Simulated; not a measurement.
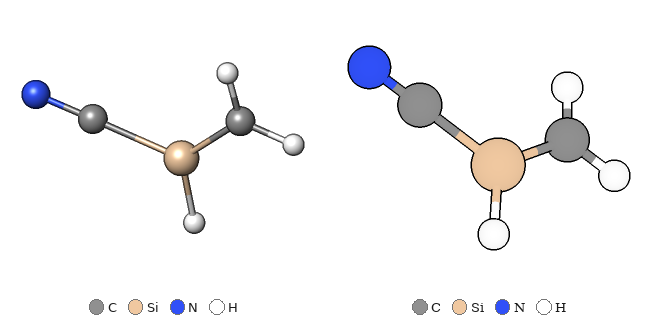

Figure made from data computed with an electronic-structure code.

The same structure drawn twice, from different directions.

> What is the molecular formula?

C2H3NSi, 7 atoms: 2 carbon, 3 hydrogen, 1 nitrogen and 1 silicon.

> Which point group does it belong to?

Cs.

Cost: the run behind this (7 atoms in its input) needed 6 s of wall time on 2 threads of Intel Xeon 6975P-C. The host was shared, so the time is rough. The program was a development build.
